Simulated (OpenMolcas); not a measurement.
# Single-point calculation of GaH2O2F (part 1 of 2)

- system: GaH2O2F
- method: CASPT2/ANO-RCC-VDZP, DKH2 (OpenMolcas 26.06)

The geometry comes from this level: PBE0-D4/def2-TZVP.

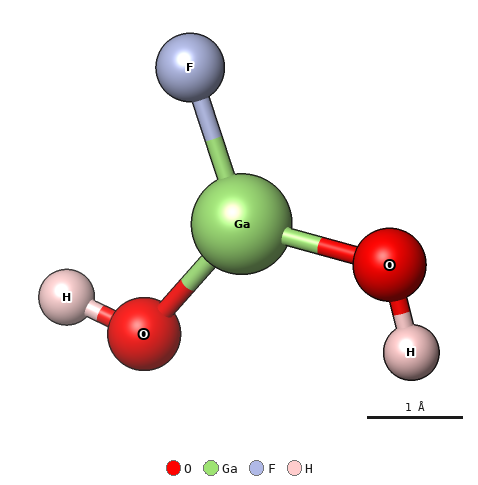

Fig. 1: The structure as given in the input (ball-and-stick view, seen at a tilt). Sticks mark near contacts. Bond lengths as drawn: F–Ga 1.74 Å, Ga–O 1.76 to 1.77 Å and H–O 0.96 Å.

## Input file
```
&GATEWAY
 Coord
 geom.xyz
 Basis
 ANO-RCC-VDZP
 Group
 NoSym
 RICD

&SEWARD

&RASSCF
 FileOrb
 $CurrDir/step2.RasOrb
 Spin
 1
 Nactel
 10 0 0
 Inactive
 24
 Ras2
 10
 OrbListing
 Nothing
 OrbAppear
 Compact

&CASPT2
 IPEA
 0
 Sig2
 0.3
 Frozen
 0
```

## File geom.xyz
```
6

O     -0.297200     1.351000    -0.574800
Ga    -0.068200    -0.342400    -0.117600
O      0.794400    -0.842300     1.335300
F     -0.722600    -1.588800    -1.144800
H     -0.788800     1.459000    -1.392800
H      1.124200    -0.100400     1.848500
```

Launch command:
```bash
export MOLCAS_MEM=1860
pymolcas step9.input > step9.log
```

## Log
```
--- Start Module: gateway ---

                                              &GATEWAY

                       available to each process: 1.9 GB of memory, 1 thread

++    Symmetry information:
      ---------------------

                    Character Table for C1

                             E
                    a        1  x, y, xy, Rz, z, xz, Ry, yz, Rx, I
--

++    Basis set information:
      ----------------------

      Basis set label: O.ANO-RCC...3S2P1D.

      Electronic valence basis set:
      ------------------
      Associated Effective Charge   8.000000 au
      Associated Actual Charge      8.000000 au
      Nuclear Model: Point charge

      Shell  nPrim  nBasis  Cartesian Spherical Contaminant
         s      14       3        X
         p       9       2        X
         d       4       1                 X

      Basis set label: GA.ANO-RCC...5S4P2D.

      Electronic valence basis set:
      ------------------
      Associated Effective Charge  31.000000 au
      Associated Actual Charge     31.000000 au
      Nuclear Model: Point charge

      Shell  nPrim  nBasis  Cartesian Spherical Contaminant
         s      20       5        X
         p      17       4        X
         d      11       2                 X

      Basis set label: O.ANO-RCC...3S2P1D.

      Electronic valence basis set:
      ------------------
      Associated Effective Charge   8.000000 au
      Associated Actual Charge      8.000000 au
      Nuclear Model: Point charge

      Shell  nPrim  nBasis  Cartesian Spherical Contaminant
         s      14       3        X
         p       9       2        X
         d       4       1                 X

      Basis set label: F.ANO-RCC...3S2P1D.

      Electronic valence basis set:
      ------------------
      Associated Effective Charge   9.000000 au
      Associated Actual Charge      9.000000 au
      Nuclear Model: Point charge

      Shell  nPrim  nBasis  Cartesian Spherical Contaminant
         s      14       3        X
         p       9       2        X
         d       4       1                 X

      Basis set label: H.ANO-RCC...2S1P.

      Electronic valence basis set:
      ------------------
      Associated Effective Charge   1.000000 au
      Associated Actual Charge      1.000000 au
      Nuclear Model: Point charge

      Shell  nPrim  nBasis  Cartesian Spherical Contaminant
         s       8       2        X
         p       4       1        X
--

++    Molecular structure info:
      -------------------------

                    ************************************************
                    **** Cartesian Coordinates / bohr, angstrom ****
                    ************************************************

     Center  Label                x              y              z                     x              y              z
        1      O1              -0.561627       2.553020      -1.086215             -0.297200       1.351000      -0.574800
        2      GA2             -0.128879      -0.647042      -0.222232             -0.068200      -0.342400      -0.117600
        3      O3               1.501198      -1.591716       2.523351              0.794400      -0.842300       1.335300
        4      F4              -1.365516      -3.002397      -2.163358             -0.722600      -1.588800      -1.144800
        5      H5              -1.490616       2.757110      -2.632011             -0.788800       1.459000      -1.392800
        6      H6               2.124430      -0.189729       3.493159              1.124200      -0.100400       1.848500

                    ***************************************
                    *    InterNuclear Distances / bohr    *
                    ***************************************

               1 O1            2 GA2           3 O3            4 F4            5 H5            6 H6
    1 O1       0.000000
    2 GA2      3.342774        0.000000
    3 O3       5.870524        3.329833        0.000000
    4 F4       5.715692        3.293165        5.672153        0.000000
    5 H5       1.814982        4.387438        7.378415        5.779897        0.000000
    6 H6       5.975636        4.369287        1.815080        7.217133        7.698709        0.000000

                    *******************************************
                    *    InterNuclear Distances / angstrom    *
                    *******************************************

               1 O1            2 GA2           3 O3            4 F4            5 H5            6 H6
    1 O1       0.000000
    2 GA2      1.768920        0.000000
    3 O3       3.106548        1.762072        0.000000
    4 F4       3.024614        1.742668        3.001574        0.000000
    5 H5       0.960447        2.321732        3.904489        3.058590        0.000000
    6 H6       3.162171        2.312127        0.960499        3.819143        4.073981        0.000000
--

            Nuclear Potential Energy            297.91437124 au

--- Stop Module: gateway /rc=_RC_ALL_IS_WELL_ ---
--- Module gateway spent 3 seconds ---

--- Start Module: seward ---

                                              &SEWARD

                       available to each process: 1.9 GB of memory, 1 thread

               SEWARD will generate:
                  Multipole Moment integrals up to order  2
                  Kinetic Energy integrals
                  Nuclear Attraction integrals (point charge)
                  One-Electron Hamiltonian integrals
                  Velocity integrals
                  Relativistic Douglas-Kroll-Hess integrals:
                    - Parametrization         : EXP
                    - DKH order of Hamiltonian: 2
                    - DKH order of Properties : 0
                         - multipole moment operators
                         - electric potential operators
                         - contact operators
                  Orbital angular momentum around ( -0.1571  -0.6863  -0.2671 )
                  Velocity quadrupole around ( -0.1571  -0.6863  -0.2671 )
                  Atomic mean-field integrals
                  RI decomposed two-electron repulsion integrals stored Cholesky style
                   - acCD auxiliary basis
                   - CD Threshold:   1.00E-04

                   Integrals are discarded if absolute value <: 1.00E-14
                   Integral cutoff threshold is set to       <: 1.00E-16

            Nuclear Potential Energy            297.91437124 au

      Basis set specifications :
      Symmetry species         a
      Basis functions           79

--- Stop Module: seward /rc=_RC_ALL_IS_WELL_ ---
--- Module seward spent 3 seconds ---

--- Start Module: rasscf ---

                                              &RASSCF

                       available to each process: 1.9 GB of memory, 1 thread

      Header of the ONEINT file:
      --------------------------

      OrdInt status: non-squared

      Cartesian coordinates in angstrom:
      -----------------------------------------------------
      No.  Label        X            Y            Z
      -----------------------------------------------------
       1   O1        -0.29720000   1.35100000  -0.57480000
       2   GA2       -0.06820000  -0.34240000  -0.11760000
       3   O3         0.79440000  -0.84230000   1.33530000
       4   F4        -0.72260000  -1.58880000  -1.14480000
       5   H5        -0.78880000   1.45900000  -1.39280000
       6   H6         1.12420000  -0.10040000   1.84850000
      -----------------------------------------------------
      Nuclear repulsion energy =  297.91437124

++    Wave function specifications:
      -----------------------------

      Number of closed shell electrons          48
      Number of electrons in active shells      10
      Max number of holes in RAS1 space          0
      Max nr of electrons in RAS3 space          0
      Number of inactive orbitals               24
      Number of active orbitals                 10
      Number of secondary orbitals              45
      Spin quantum number                      0.0
      State symmetry                             1
--

++    Orbital specifications:
      -----------------------

      Symmetry species                           1
                                                 a
      Frozen orbitals                            0
      Inactive orbitals                         24
      Active orbitals                           10
      RAS1 orbitals                              0
      RAS2 orbitals                             10
      RAS3 orbitals                              0
      Secondary orbitals                        45
      Deleted orbitals                           0
      Number of basis functions                 79
--

++    CI expansion specifications:
      ----------------------------

      Number of CSFs                         19404
      Number of spin combinations            31878
      Number of determinants                 63504
      Number of root(s) required                 1
      Root chosen for geometry opt.              1
      CI root used                               1

      highest root included in the CI            1
      max. size of the explicit Hamiltonian    200
--

++    Optimization specifications:
      ----------------------------

      RASSCF algorithm: LK RI/DF
      Maximum number of macro iterations       200
      Maximum number of SX iterations          100
      Threshold for RASSCF energy            1.000E-08
      Threshold for max MO rotation          1.000E-01
      Threshold for max BLB element          1.000E-04
      Level shift parameter                  5.000E-01
      Make Quasi-Newton update
--

      The MO-coefficients are taken from the file:
      step2.RasOrb
      Title: RASSCF average (pseudo-natural) orbitals

      Total molecular charge    0.00

      ************************************************************************************************************************
      *                                            Wave function control section                                             *
      ************************************************************************************************************************

                                         RASSCF iterations: Energy and convergence statistics
                                         ----------------------------------------------------

          iter iter root      energy       change     param      element    value   shift minimum  type update hh:mm:ss
 Nr of preliminary CI iterations:   5
      Total energies have been shifted. Add                -2000.00 au
        1   1    6    1  -192.99540662    0.00E+00   1.26E-04   29  38 1  5.77E-05   0.00   0.00    SX    NO    0:00:00
        2   1    5    1  -192.99540664   -2.54E-08*  4.77E-05   27  38 1  1.29E-05   0.00   0.00    SX    NO    0:00:00
        3   1    5    1  -192.99540665   -4.40E-09  -3.57E-05   17  72 1  7.57E-06   0.00   0.00    SX    NO    0:00:00
        4   6    5    1  -192.99541059   -3.94E-06*  1.10E-04   29  38 1 -4.20E-05   0.00   0.00    SX    NO    0:00:00
        5   1    5    1  -192.99541061   -1.59E-08*  6.63E-05   21  42 1 -2.04E-05   0.00   1.27    QN   YES    0:00:00
        6   3    5    1  -192.99541061   -6.21E-09   4.58E-05   14  55 1  8.54E-06   0.00   1.05    QN   YES    0:00:00
      Convergence after  6 iterations
        7   1    5    1  -192.99541061   -1.43E-09   4.58E-05   26  45 1 -5.05E-06   0.00   1.05    QN   YES    0:00:00
```

The OpenMolcas run behind this (6 atoms in its input) took 26 s of wall time on one thread of AMD EPYC 7R43 (Zen 3). The host was shared with other jobs, which can slow a run.
